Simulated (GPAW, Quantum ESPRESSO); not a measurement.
# Ni (Nickel, Fm-3m): the Ni K absorption edge, part 2 of 4

Do two independent programs agree on the Ni K edge of Ni (Nickel, Fm-3m)? The same cell and functional are run with XSpectra and with GPAW.

Quantum ESPRESSO 7.5 and GPAW 26.7.0; core-hole supercells, plane-wave PAW PBE.

So far. Step 2 (The field without a hole (Quantum ESPRESSO)): The mesh shows no gap, so the system is treated as a metal and the core electron is put at the Fermi level (neutral cell). Step 3 (Spectrum without a core hole, Ni atom 1 (Quantum …): Main maxima below 30 eV (height): 3.7 eV (0.62), 7.3 eV (0.76), 15.5 eV (1.72), 17.4 eV (1.70), 19.5 eV (1.51), 24.8 eV (2.20) and 29.4 eV (1.94). A K edge sees empty p states, which here mix into the lowest empty bands, so that weight starts at the zero.

## (6) Supercell with XCH, Ni atom 1 (Quantum ESPRESSO)

Level of this step: plane-wave PAW DFT, PBE, scalar-relativistic, self-consistent field (Quantum ESPRESSO).

The holes are 5.6 Å apart. The excited electron is kept in the cell, where it fills the lowest empty states and screens the hole.

Contents of scf.in:

```
&control
   calculation='scf', prefix='x', pseudo_dir='../pp', outdir='tmp', tprnfor=.true.
/
&system
   ibrav=0, nat=13, ntyp=2, nbnd=94
   ecutwfc=46, ecutrho=270
   occupations='smearing', smearing='mv', degauss=0.015
   nspin=2
   starting_magnetization(1)=0.20
   starting_magnetization(2)=0.20
/
&electrons
   conv_thr=1.3e-07, electron_maxstep=120
   mixing_beta=0.3, mixing_mode='local-TF'
/
ATOMIC_SPECIES
Ni0 1.0 Ni.pbe-n-kjpaw-1sch.UPF
Ni 1.0 Ni.pbe-n-kjpaw.UPF
CELL_PARAMETERS angstrom
  -1.76193500 5.28580500 0.00000000
  0.00000000 -1.76193500 5.28580500
  5.28580500 0.00000000 -1.76193500
ATOMIC_POSITIONS crystal
Ni0  0.00000000 0.00000000 0.00000000
Ni   0.38461538 0.15384615 0.46153846
Ni   0.15384615 0.46153846 0.38461538
Ni   0.46153846 0.38461538 0.15384615
Ni   0.76923077 0.30769231 0.92307692
Ni   0.53846154 0.61538462 0.84615385
Ni   0.30769231 0.92307692 0.76923077
Ni   0.84615385 0.53846154 0.61538462
Ni   0.61538462 0.84615385 0.53846154
Ni   0.92307692 0.76923077 0.30769231
Ni   0.07692308 0.23076923 0.69230769
Ni   0.69230769 0.07692308 0.23076923
Ni   0.23076923 0.69230769 0.07692308
K_POINTS automatic
5 5 5 0 0 0
```

Launch:

```console
OMP_NUM_THREADS=1 mpirun --oversubscribe --bind-to none -np 4 pw.x -nk 4 -in scf.in > scf.out
```

Numbers of over 12 decimals in the logs are rounded to 6 here.

The log of the run:

```text
     [... banner and references ...]
[banner, memory and clock lines left out]
NOTICE: Bravais lattice has wrong number ( 3) of symmetries - symmetries are disabled
     using ibrav=0 with symmetry is DISCOURAGED, use correct ibrav instead

     G-vector sticks info

     bravais-lattice index     =            0
     lattice parameter (alat)  =      10.5290  a.u.
     unit-cell volume          =     959.7091 (a.u.)^3
     number of atoms/cell      =           13
     number of atomic types    =            2
     number of electrons       =       131.00
     number of Kohn-Sham states=           94
     kinetic-energy cutoff     =      46.0000  Ry
     charge density cutoff     =     270.0000  Ry
     scf convergence threshold =      1.3E-07
     mixing beta               =       0.3000
     number of iterations used =            8  local-TF  mixing
     Exchange-correlation= SLA  PW   PBX  PBC
                           (   1   4   3   4   0   0   0)

     celldm(1)=  10.529039  celldm(2)=   0.000000  celldm(3)=   0.000000
     celldm(4)=   0.000000  celldm(5)=   0.000000  celldm(6)=   0.000000

     crystal axes: (cart. coord. in units of alat)
               a(1) = (  -0.316228   0.948683   0.000000 )
               a(2) = (   0.000000  -0.316228   0.948683 )
               a(3) = (   0.948683   0.000000  -0.316228 )

     reciprocal axes: (cart. coord. in units 2 pi/alat)
               b(1) = (  0.121626  1.094635  0.364878 )
               b(2) = (  0.364878  0.121626  1.094635 )
               b(3) = (  1.094635  0.364878  0.121626 )

[...]
ethr =  4.28E-10,  avg # of iterations =  3.6

     Magnetic moment per site  (integrated on atomic sphere of radius R)
     atom   1 (R=0.184)  charge=  9.7602  magn=  0.0218
     atom   2 (R=0.184)  charge=  8.7125  magn=  0.6358
     atom   3 (R=0.184)  charge=  8.7124  magn=  0.6359
[...]
atom  12 (R=0.184)  charge=  8.7123  magn=  0.6414
     atom  13 (R=0.184)  charge=  8.7124  magn=  0.6414

     End of self-consistent calculation

     Number of k-points >= 100: set verbosity='high' to print the bands.

     the Fermi energy is    13.5949 ev

!    total energy              =   -2418.12161164 Ry
     total all-electron energy =    -38926.173488 Ry
     estimated scf accuracy    <       0.00000007 Ry
     smearing contrib. (-TS)   =      -0.00244717 Ry
     internal energy E=F+TS    =   -2418.11916447 Ry

     The total energy is F=E-TS. E is the sum of the following terms:
     one-electron contribution =    -150.39680196 Ry
     hartree contribution      =     274.06651956 Ry
     xc contribution           =    -545.94927118 Ry
     ewald contribution        =    -909.11995979 Ry
     one-center paw contrib.   =   -1086.71965110 Ry

     total magnetization       =     7.22 Bohr mag/cell
     absolute magnetization    =     8.35 Bohr mag/cell

     convergence has been achieved in  14 iterations

     Forces acting on atoms (cartesian axes, Ry/au):

     atom    1 type  1   force =     0.00000000    0.00000000    0.00000000
     atom    2 type  2   force =     0.00581969    0.00452300   -0.00022956
     atom    3 type  2   force =     0.00455205   -0.00024395    0.00579445
[...]
atom   12 type  2   force =     0.00528028   -0.00711002    0.00076024
     atom   13 type  2   force =     0.00074014    0.00528770   -0.00712987

     Total force =     0.028317     Total SCF correction =     0.000217

     XML data file, charge density, pseudopotentials, collected wavefunctions
```

Elapsed: 9 min, on 4 MPI ranks of Arm Neoverse V2, shared host; peak memory 0.46 GiB; 36 min of CPU time.

Energy with the hole: -529617.571 eV, cores included.

## (7) Spectrum with XCH, Ni atom 1 (Quantum ESPRESSO)

The Lanczos recursion gives the spectrum without computing empty bands; each polarisation needs a run of its own on the full k mesh. xe0 is set between filled and empty states, and states below it are cut, here at the Fermi level, which holds the excited electron. The file of filecore holds the core orbital, taken from the hole-free data set.

Contents of xspectra.in:

```
&input_xspectra
   calculation='xanes_dipole', edge='K'
   prefix='x', outdir='tmp', xiabs=1, xe0=13.5949
   xonly_plot=.false., x_save_file='xanes.sav'
   xniter=3000, xcheck_conv=20, xerror=0.005
   xcoordcrys=.false., xepsilon(1)=1, xepsilon(2)=0, xepsilon(3)=0
/
&plot
   xnepoint=230, xemin=-10, xemax=45, terminator=.true., cut_occ_states=.true.
   xgamma=0.72
/
&pseudos
   filecore='../Ni.wfc'
/
&cut_occ
   cut_desmooth=0.1, cut_stepl=0.05, cut_stepu=0.05, cut_ierror=1e-5
/
5 5 5 0 0 0
```

Launch:

```console
OMP_NUM_THREADS=1 mpirun --oversubscribe --bind-to none -np 4 xspectra.x -nk 4 -in xspectra.in > xspectra.out
```

The log of the run:

```text
     [... banner and references ...]
Reading input_file

     calculation: xanes_dipole

     xepsilon  [cartesian coordinates]:   1.000000   0.000000   0.000000

     xonly_plot: FALSE
        => complete calculation: Lanczos + spectrum plot

     filecore (core-wavefunction file): ../Ni.wfc

     main plot parameters:
        cut_occ_states: TRUE
        gamma_mode:  constant
        -> using xgamma [eV]:  0.72
        xemin [eV]: -10.00
        xemax [eV]:  45.00
        xnepoint:  230
        xe0 [eV]:  13.594900 (energy zero read in input file)

     WARNING: variable ef_r is obsolete

                      Reading SCF save directory: x.save

     tmp/x.save/

     Exchange-correlation= PBE
                           (   1   4   3   4   0   0   0)

     G-vector sticks info

                           Getting the Fermi energy

     From SCF save directory (spin polarized work):
        ehomo [eV]:   13.9541 (highest occupied level:max of up and down)
        elumo [eV]:   13.9672 (lowest occupied level:min of up and down)
        ef    [eV]:   13.9541

     -> ef (in eV) will be written in x_save_file

                           Energy zero of the spectrum

     -> ef will NOT be used as energy zero of the spectrum
       (because xe0 read in input file)

     G-vector sticks info

     bravais-lattice index     =            0
     lattice parameter (alat)  =      10.5290  a.u.
     unit-cell volume          =     959.7091 (a.u.)^3
     number of atoms/cell      =           13
     number of atomic types    =            2
     number of electrons       =       131.00
     number of Kohn-Sham states=           94
     kinetic-energy cutoff     =      46.0000  Ry
     charge density cutoff     =     270.0000  Ry
     Exchange-correlation= PBE
                           (   1   4   3   4   0   0   0)

     celldm(1)=  10.529039  celldm(2)=   0.000000  celldm(3)=   0.000000
     celldm(4)=   0.000000  celldm(5)=   0.000000  celldm(6)=   0.000000

     crystal axes: (cart. coord. in units of alat)
               a(1) = (  -0.316228   0.948683   0.000000 )
               a(2) = (   0.000000  -0.316228   0.948683 )
               a(3) = (   0.948683   0.000000  -0.316228 )

     reciprocal axes: (cart. coord. in units 2 pi/alat)
               b(1) = (  0.121626  1.094635  0.364878 )
               b(2) = (  0.364878  0.121626  1.094635 )
               b(3) = (  1.094635  0.364878  0.121626 )

     PseudoPot. #1 for Ni:     Pseudo is Projector augmented-wave + core cor, Zval = 11.0

     PseudoPot. #2 for Ni:     Pseudo is Projector augmented-wave + core cor, Zval = 10.0

     atomic species   valence    mass     pseudopotential
     Ni0              11.00     1.00000     Ni( 1.00)
     Ni               10.00     1.00000     Ni( 1.00)

     Starting magnetic structure
     atomic species   magnetization
     Ni0             0.200
     Ni              0.200

      2 Sym. Ops., with inversion, found

   Cartesian axes

     site n.     atom                  positions (alat units)
         1        Ni0    tau(   1) = (   0.0000000   0.0000000   0.0000000  )
         2        Ni     tau(   2) = (   0.3162278   0.3162278  -0.0000000  )
         3        Ni     tau(   3) = (   0.3162278  -0.0000000   0.3162278  )
         4        Ni     tau(   4) = (  -0.0000000   0.3162278   0.3162278  )
         5        Ni     tau(   5) = (   0.6324555   0.6324555   0.0000000  )
         6        Ni     tau(   6) = (   0.6324555   0.3162278   0.3162278  )
[...]
11        Ni     tau(  11) = (   0.6324555   0.0000000  -0.0000000  )
        12        Ni     tau(  12) = (  -0.0000000   0.6324555   0.0000000  )
        13        Ni     tau(  13) = (   0.0000000  -0.0000000   0.6324555  )

     number of k points=   125  Marzari-Vanderbilt smearing, width (Ry)=  0.0150

     Number of k-points >= 100: set verbosity='high' to print them.

     Dense  grid:    71955 G-vectors     FFT dimensions: (  60,  60,  60)

     Smooth grid:    40355 G-vectors     FFT dimensions: (  45,  45,  45)

     The potential is recalculated from file :
     tmp/x.save/charge-density

     Starting wfcs are  117 atomic wfcs
     Checking if some PAW data can be deallocated...

               Reading core wavefunction file for the absorbing atom

     ../Ni.wfc successfully read

                              Attributing the PAW radii
                     for the absorbing atom [units: Bohr radius]

        PAW proj 1: r_paw(l= 0)= 3.30  (1.5*r_cut)
        PAW proj 2: r_paw(l= 0)= 3.30  (1.5*r_cut)
        PAW proj 3: r_paw(l= 1)= 3.30  (1.5*r_cut)
        PAW proj 4: r_paw(l= 1)= 3.30  (1.5*r_cut)
        PAW proj 5: r_paw(l= 2)= 2.70  (1.5*r_cut)
        PAW proj 6: r_paw(l= 2)= 2.70  (1.5*r_cut)

        NB: The calculation will not necessary use all these r_paw values.
            - For a edge in the electric-dipole approximation,
              only the r_paw(l=1) values are used.
            - For a K edge in the electric-quadrupole approximation,
              only the r_paw(l=2) values are used.

            - For a L2 or L3 edge in the electric-quadrupole approximation,

              all projectors (s, p and d) are used.

                          Starting XANES calculation
                     in the electric dipole approximation

     Method of calculation based on the Lanczos recursion algorithm
        - STEP 1: Construction of a kpoint-dependent Lanczos basis,
          in which the Hamiltonian is tridiagonal (each 'iter'
          corresponds to the calculation of one more Lanczos vector)
        - STEP 2: Calculation of the cross-section as a continued fraction
          averaged over the k-points.

     ... Begin STEP 1 ...

        Radial transition matrix element(s) used in the calculation of the
        initial vector of the Lanczos basis (|tilde{phi}_abs> normalized)
        | For PAW proj. (l=1) #1: radial matrix element =   0.003787449
        | For PAW proj. (l=1) #2: radial matrix element =   0.007676417

NB: the    63 k-point are not all listed below because npool=  4
        |-------------------------------------------------------------
        ! k-point #     1:  ( 0.0000,  0.0000,  0.0000),  0.0080,   1
        |-------------------------------------------------------------
 okvan= T
        |   Norm of the initial Lanczos vector: 0.55746967E-02
        |   Estimated error at iter     20:   1.02690795
        |   Estimated error at iter     40:   0.32106650
        |   Estimated error at iter     60:   0.16698551
        |   Estimated error at iter     80:   0.20659350
        |   Estimated error at iter    100:   0.10288549
[...]
!   => CONVERGED at iter    180 with error=  0.00141042
        |-------------------------------------------------------------
        ! k-point #     2:  ( 0.2189,  0.0730,  0.0243),  0.0080,   1
        |-------------------------------------------------------------
 okvan= T
        |   Norm of the initial Lanczos vector: 0.55747010E-02
[...]
!   => CONVERGED at iter    320 with error=  0.00281538
        |-------------------------------------------------------------
     [... 60 further k-points ...]
        ! k-point #    63:  ( 0.6325,  0.6325,  0.6325),  0.0080,   1
        |-------------------------------------------------------------
 okvan= T
        |   Norm of the initial Lanczos vector: 0.55745635E-02
[...]
|   Estimated error at iter    180:   0.01387667
        |   Estimated error at iter    200:   0.02326249
        |   Estimated error at iter    220:   0.01177181
        !   => CONVERGED at iter    240 with error=  0.00489492

     Results of STEP 1 successfully written in x_save_file
     x_save_file name:
     ->  xanes.sav
     x_save_file version:  2

     ... End STEP 1 ...

     ... Begin STEP 2 ...

     The spectrum is calculated using the following parameters:
        xe0 [eV]:   13.5949
        the occupied states are elimintate from the spectrum
        xemin [eV]: -10.00
        xemax [eV]:  45.00
        xnepoint:  230
        constant broadening parameter [eV]:    0.720
        Core level energy [eV]:  -8333.
         (from electron binding energy of neutral atoms in X-ray data booklet)

     Cross-section successfully written in xanes.dat

     ... End STEP 2 ...

                                END JOB XSpectra
```

It took 2.2 min on 4 MPI ranks; peak memory 0.13 GiB; 8.7 min of CPU time.

The Ni K spectrum, Ni atom 1, excited-electron core hole (neutral cell) (energy from the energy zero of the input (xe0, at the border of filled and empty states); intensity scaled to a mean of 1 over the first 20 eV; the points at xe0, where the cut of filled states can leave a spike, are interpolated):

| E (eV) | intensity |
| --- | --- |
| -2.0 | 0.07 |
| -0.5 | 0.16 |
| 1.0 | 0.40 |
| 2.5 | 0.57 |
| 4.0 | 0.60 |
| 5.5 | 0.55 |
| 7.0 | 0.67 |
| 8.5 | 0.79 |
| 10.0 | 0.88 |
| 11.5 | 1.13 |
| 13.0 | 1.29 |
| 14.5 | 1.68 |
| 16.0 | 1.59 |
| 17.5 | 1.63 |
| 19.0 | 1.33 |
| 20.5 | 1.34 |
| 22.0 | 1.37 |
| 23.5 | 1.73 |
| 25.0 | 1.91 |
| 26.5 | 1.59 |
| 28.0 | 1.50 |
| 29.5 | 1.64 |
| 31.0 | 1.47 |

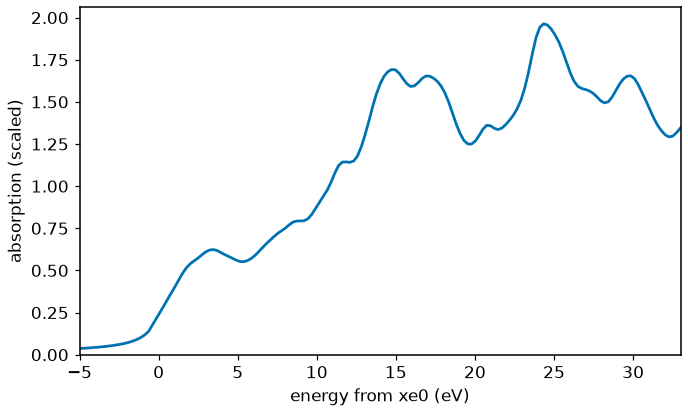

The Ni K edge, Ni atom 1, excited-electron core hole (neutral cell): main maxima at 14.7, 24.3 and 29.9 eV.

Main maxima below 30 eV (height): 3.4 eV (0.62), 14.7 eV (1.69), 16.9 eV (1.65), 24.3 eV (1.96) and 29.9 eV (1.65). 

The total-energy difference is 8361.59 eV. One term is added: -28.90 eV, since the hole is spin-paired here and a spin-polarised one costs that much less in the free atom (computed apart). The photon energy is then 8332.69 eV. The tabulated edge of the element is 8333 eV. The functional leaves an error of a few eV in such absolute values.

## (8) Quadrupole spectrum with XCH, Ni atom 1 (Quantum ESPRESSO)

Pre-edge features of transition metals can come from s→d transitions, which the dipole operator misses, so the quadrupole term is computed on the same field.

Changed against the first core-hole run: operator from dipole to quadrupole.

Contents of xspectra.in:

```
&input_xspectra
   calculation='xanes_quadrupole', edge='K'
   prefix='x', outdir='tmp', xiabs=1, xe0=13.5949
   xonly_plot=.false., x_save_file='xanes.sav'
   xniter=3000, xcheck_conv=20, xerror=0.005
   xcoordcrys=.false., xepsilon(1)=1, xepsilon(2)=0, xepsilon(3)=0
   xkvec(1)=0, xkvec(2)=1, xkvec(3)=0
/
&plot
   xnepoint=126, xemin=-8, xemax=22, terminator=.true., cut_occ_states=.true.
   xgamma=0.72
/
&pseudos
   filecore='../Ni.wfc'
/
&cut_occ
   cut_desmooth=0.1, cut_stepl=0.05, cut_stepu=0.05, cut_ierror=1e-5
/
5 5 5 0 0 0
```

The log of the run:

```text
     [... banner and references ...]
Reading input_file

     calculation: xanes_qyadrupole

     xepsilon  [cartesian coordinates]:   1.000000   0.000000   0.000000

     xonly_plot: FALSE
        => complete calculation: Lanczos + spectrum plot

     filecore (core-wavefunction file): ../Ni.wfc

     main plot parameters:
        cut_occ_states: TRUE
        gamma_mode:  constant
        -> using xgamma [eV]:  0.72
        xemin [eV]:  -8.00
        xemax [eV]:  22.00
        xnepoint:  126
        xe0 [eV]:  13.594900 (energy zero read in input file)

[...]
Results of STEP 1 successfully written in x_save_file
     x_save_file name:
     ->  xanes.sav
     x_save_file version:  2

     ... End STEP 1 ...

     ... Begin STEP 2 ...

     The spectrum is calculated using the following parameters:
        xe0 [eV]:   13.5949
        the occupied states are elimintate from the spectrum
        xemin [eV]:  -8.00
        xemax [eV]:  22.00
        xnepoint:  126
        constant broadening parameter [eV]:    0.720
        Core level energy [eV]:  -8333.
         (from electron binding energy of neutral atoms in X-ray data booklet)

     Cross-section successfully written in xanes.dat

     ... End STEP 2 ...

                                END JOB XSpectra
```

Elapsed: 2.6 min, on 4 MPI ranks; peak memory 0.13 GiB.

Dipole and quadrupole parts on one scale (eps x, k y):

| E (eV) | dipole | quadrupole × 20 |
| --- | --- | --- |
| -3.0 | 0.05 | 0.01 |
| -2.0 | 0.07 | 0.01 |
| -1.0 | 0.11 | 0.02 |
| 0.0 | 0.24 | 0.06 |
| 1.0 | 0.40 | 0.07 |
| 2.0 | 0.54 | 0.06 |
| 3.0 | 0.61 | 0.06 |
| 4.0 | 0.60 | 0.05 |
| 5.0 | 0.56 | 0.05 |
| 6.0 | 0.58 | 0.07 |
| 7.0 | 0.67 | 0.07 |
| 8.0 | 0.75 | 0.06 |
| 9.0 | 0.79 | 0.05 |
| 10.0 | 0.88 | 0.04 |
| 11.0 | 1.05 | 0.04 |
| 12.0 | 1.14 | 0.04 |
| 13.0 | 1.29 | 0.03 |
| 14.0 | 1.60 | 0.04 |
| 15.0 | 1.69 | 0.03 |
| 16.0 | 1.59 | 0.03 |
| 17.0 | 1.65 | 0.03 |
| 18.0 | 1.57 | 0.02 |
| 19.0 | 1.33 | 0.02 |
| 20.0 | 1.27 | 0.03 |
| 21.0 | 1.36 | 0.03 |
| 22.0 | 1.37 | 0.03 |

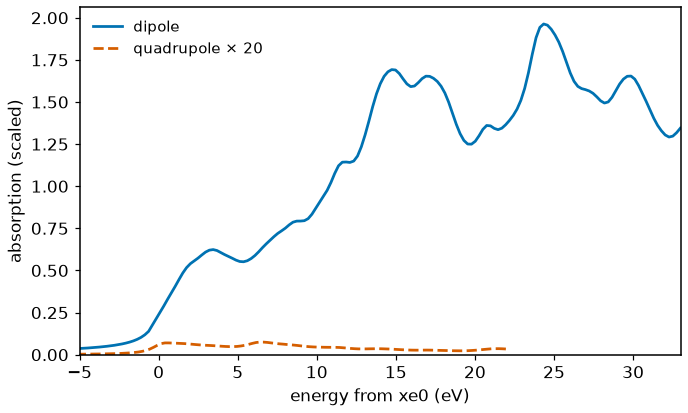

Dipole spectrum and the quadrupole part, magnified.

## (9) Ground state of the crystal (GPAW)

The second program starts from its own ground state, on the same cell and functional.

Contents of scf.py:

```python
import numpy as np
from ase import Atoms
from ase.parallel import parprint, paropen
from gpaw import GPAW, PW, FermiDirac, Mixer, MixerDif, setup_paths
from gpaw.test import gen
setup_paths.insert(0, '.')
gen('Ni', name='nch1s', xcname='PBE', corehole=(1, 0, 0), write_xml=True)
from gpaw.mpi import world
world.barrier()

atoms = Atoms('Ni',
    cell=[[0, 1.761935, 1.761935],
     [1.761935, 0, 1.761935],
     [1.761935, 1.761935, 0]],
    scaled_positions=[[0, 0, 0]],
    magmoms=[2.0],
    pbc=True)
atoms.calc = calc = GPAW(legacy_gpaw=True, mode=PW(500), xc='PBE', setups={0: 'nch1s'},
    kpts={'size': (12, 12, 12), 'gamma': True}, occupations=FermiDirac(0.05),
    charge=0, mixer=MixerDif(0.05, 8, 50), maxiter=150,
    convergence={'density': 0.0001}, txt='scf.txt')
energy = atoms.get_potential_energy() + calc.get_reference_energy()
ef = calc.get_fermi_level()
out = dict(energy=energy, fermi=ef, forces=atoms.get_forces().tolist(), magmoms=atoms.get_magnetic_moments().tolist())
parprint(f'all-electron energy {energy:.4f} eV, Fermi level {ef:.4f} eV')
ev = np.array([[calc.get_eigenvalues(k, s) for k in range(len(calc.get_ibz_k_points()))] for s in range(calc.get_number_of_spins())])
out['homo'], out['lumo'], out['counts'] = ev[ev < ef].max(), ev[ev > ef].min(), sorted(set((ev < ef).sum((0, 2)).tolist()))
out['filled'] = (ev[:, 0] < ef).sum(1).tolist()
import json
with paropen('out.json', 'w') as f:
    json.dump(out, f)
```

Launch:

```console
OMP_NUM_THREADS=1 mpirun -n 4 gpaw python scf.py
```

The log of the run:

```text
Input parameters:
  convergence: {density: 0.0001}
  kpts: {gamma: True,
         size: (12, 12, 12)}
  maxiter: 150
  mixer: {backend: pulay,
          beta: 0.05,
          method: difference,
          nmaxold: 8,
          weight: 50}
  mode: {ecut: 500.0,
         name: pw}
  occupations: {fixmagmom: False,
                name: fermi-dirac,
                width: 0.05}
  setups: {0: nch1s}
  xc: PBE

[...]
*s    :     0.792676
3p(6) :    -2.623679     0.051383
4p(0) :    -0.045048     1.003472
3d(8) :    -0.326137     0.224367
*d    :     0.673863
--------------------------------

Diagonalizing with gridspacing h=0.050

state   all-electron     PAW
-------------------------------
4s:      -0.207324    -0.207563
3p:      -2.623679    -2.624413
3d:      -0.326137    -0.326889
*f:                    0.070702
-------------------------------
all-electron energy -41375.2820 eV, Fermi level 8.5062 eV
[key lines of the parts left out:]
Converged after 12 iterations.
Dipole moment: (-0.000000, -0.000000, 0.000000) |e|*Ang
Free energy:     -7.289356
Fermi level: 8.50618
```

The mesh shows no gap, so the system is treated as a metal and the core electron is put at the Fermi level (neutral cell).

Site moments (μB): 0.73.

[end of part 2 of 4]

[Banner, clock and machine lines of the logs are left out without a mark of their own.]

[Logs are printed without paths, hosts, clocks, repeated set-up lines and the standing remarks that a program may print on its own settings, such as how far it seeks lower states.]

[Hosts, paths, dates, database ids (printed as entryN), source tags and the programs' standing remarks are cut or masked in the printed files.]

[Lists of maxima count a maximum above −3 eV only where it reaches 4 % of the highest in the window and stands out from its surroundings by 2 % of it (1.5 % where it reaches 55 %); shoulders and weaker maxima are passed over, and of the rest the first, up to two pre-edge ones and the few strongest are named.]
